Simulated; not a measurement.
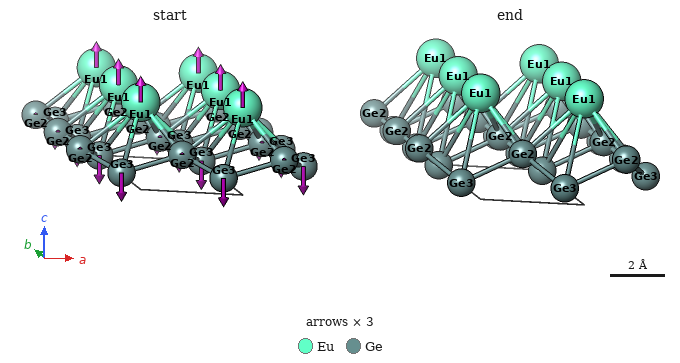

The structure of a slab of composition EuGe2 (coarse preliminary run) before (left) and after (right) a relaxation, at one scale. The purple arrows give the displacements (the part carried along by the change of the cell is left out), magnified 3 times.

Style: ball-and-stick. Shown: the 1 × 2 repeat of the cell, outlined in the plane, without the vacuum, slightly off an axis.

These are results of DFT PBE+U+D3(BJ), scalar-relativistic, plane waves, PAW, not measurements.

Input
```yaml
crystal:
  lattice:
    - [4.0, 0.0, 0.0]
    - [-2.0, 3.4641016151, 0.0]
    - [0.0, 0.0, 30.0]
  atoms:
    - { symbol: Eu, position: [0.0, 0.0, 0.5666666667], spin: 7.57 }
    - { symbol: Ge, position: [0.3333333333, 0.6666666667, 0.51] }
    - { symbol: Ge, position: [0.6666666667, 0.3333333333, 0.49] }
  periodic: [true, true, false]
basis:
  ecutwfc: 420
kpoints:
  mp_grid: { grid: [6, 6, 1] }
hamiltonian:
  xc: pbe
  dispersion: d3bj
  hubbard: { sites: [{ species: Eu, l: f, u_eff: 6.0 }] }
scf:
  occupations: { method: gaussian, width: 0.1 }
  lower_state_search: "off"
output:
  forces: true
  stress: true
  eigenvalues: true
  populations: true
magnetization:
  spin_polarized: true
relax:
  adjacent_minimum: "off"
  f_tol: 0.05
  max_steps: 80
  cell: { stress_2d_tol: 0.02 }
checkpoint:
  read: start.run
  write: ck
  compress: false
  write_wavefunctions: false
  write_every: 100000
```

Launched with:
```bash
dft run input.yaml --threads 4 --pin off --max-ram 10240MiB --backend cpu --events-out ev --progress --plain --runs-dir out
```

**Summarise the run.**

The largest move relative to the cell and the layer's centre is that of Ge3, 0.37 Å along the normal (−c). Largest moves by element: Ge 0.37 Å, Eu 0.34 Å. In the plane the drawn cell goes a 4.000 → 4.057 Å (+1.4 %), b 8.000 → 8.114 Å (+1.4 %). Some distances before and after: Eu1–Ge3 3.259 → 3.811 Å, Eu1–Ge2 2.868 → 3.082 Å, Ge2–Ge3 2.386 → 2.548 Å. Bond angles that change, for instance: Eu1–Ge3–Ge2 120.6° → 104.7°, Eu1–Ge3–Eu1 75.7° → 64.3°, Ge3–Eu1–Ge3 75.7° → 64.3°. The energy falls by 0.731 eV per cell of the calculation in 5 accepted moves (6 points after the start). Largest force component: 1.9 eV/Å at the start, 0.0058 eV/Å at the end. The SCF was repeated once at an unchanged geometry on a basis and grid sized afresh for the cell, which shifted the energy by 0.9 meV per cell of the calculation at most. Cost: 26 s on 4 threads of Intel(R) Xeon(R) 6975P-C (Granite Rapids), on a shared host, peak memory 1 GiB.
